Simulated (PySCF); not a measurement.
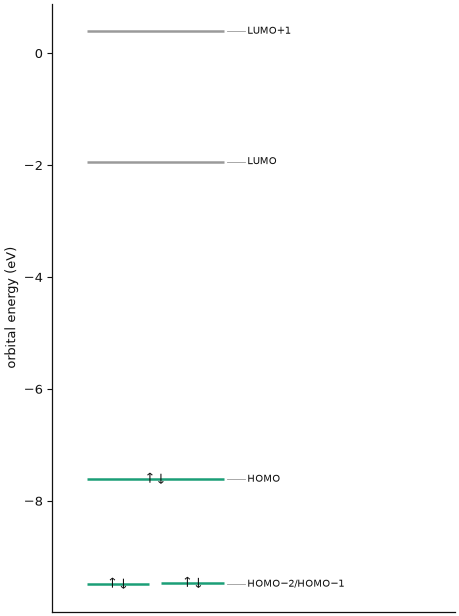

Kohn-Sham orbital energies near the frontier, PBE0/def2-SVPD with PySCF 2.14.0, at a GFN2-xTB geometry (no frequency check), isolated molecule; empty levels in grey, levels within 0.03 eV side by side.

**Which molecule has this level scheme?**
A. C₄H₁₁AsS, SMILES CSCCC[AsH2]
B. BAsH₄, SMILES B[AsH2]
C. B₂NH₄OBr, SMILES BOB(N)Br
D. C₅H₁₁Cl (1-chloro-2-methylbutane), SMILES CC[C@H](C)CCl

B. HOMO −7.61 eV, LUMO −1.94 eV, separation 5.68 eV.

Caveats: the tight-binding geometry is rougher than a DFT one and adds to the error; empty levels above zero depend strongly on the basis.

Time and hardware: 4 timed runs behind this (TDDFT PBE0/def2-SVPD) needed 3.5 to 61 s of wall time each, on one thread of Arm Neoverse V1 or Intel Xeon Platinum 8488C. Shared hosts.
